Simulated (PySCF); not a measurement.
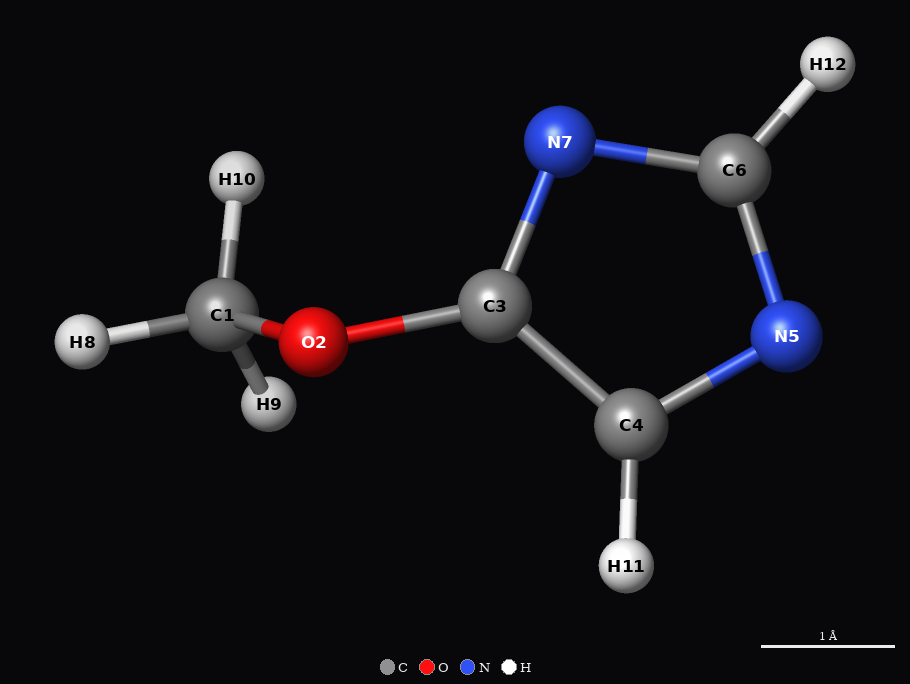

The atoms are numbered. Charge −1, singlet. Geometry: an image of a reaction path computed with GFN2-xTB, not a minimum.

Give these bond angles: C1–O2–C3, O2–C1–H8, O2–C1–H9, C3–C4–N5, C3–C4–H11, C3–N7–C6, C4–C3–N7, C4–N5–C6, N5–C4–H11, N5–C6–N7, N5–C6–H12, N7–C6–H12.

```csv
angle,degrees
C1–O2–C3,112.6
O2–C1–H8,107.3
O2–C1–H9,111.5
C3–C4–N5,108.4
C3–C4–H11,129.3
C3–N7–C6,102.2
C4–C3–N7,109.9
C4–N5–C6,103.0
N5–C4–H11,122.3
N5–C6–N7,116.5
N5–C6–H12,121.9
N7–C6–H12,121.7
```

The PBE0/pcSseg-1 NMR shielding run behind this (12 atoms in its input) took 10 s on one thread of Arm Neoverse V2, with a peak memory of 0.77 GiB. The host was shared with other jobs.
